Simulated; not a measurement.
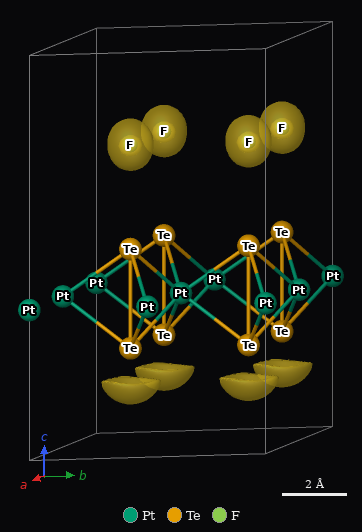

Figure. Te2PtF (slab). Isosurface of the electron localisation function at 0.75 (yellow), seen slightly off an axis. Only the valence region is drawn (cores and ρ < 0.01 e/Å³ removed). Sticks mark near contacts.

A point of a scan over the structure, not its minimum; not relaxed (largest force 0.8 eV/Å); PAW files of the earlier set (soft_1); spin-polarised.

Computed with DFT PBE+D3(BJ), scalar-relativistic, plane waves, PAW.

In a PAW calculation such maps are meaningful between the atoms, not at the nuclei.

Q: Describe the localisation domains.

A: The surface consists of one lobe on Te, pointing away from the bonds (non-bonding electrons) and one region wrapped around F (its valence shell), counted in one cell of 4 atoms. Counts are for one cell; the picture repeats the cell along the surface. Profiles from the grid: Te–Pt (2.71 Å): the ELF is about 0.50 at the midpoint. Te–Te (3.15 Å): the ELF is about 0.30 at the midpoint; no localised pair shows between them.

Q: How are the moments arranged in this solution?

A: A single local moment; site moments F: +0.7 μB in one cell of 4 atoms.

Time and hardware: a run of the PBE+D3(BJ) single point behind this (4 atoms in its input) took 30 s on one thread of Intel Xeon Platinum 8375C (Ice Lake), with a peak memory of 0.58 GiB. The host was shared with other jobs. The program was a development build.
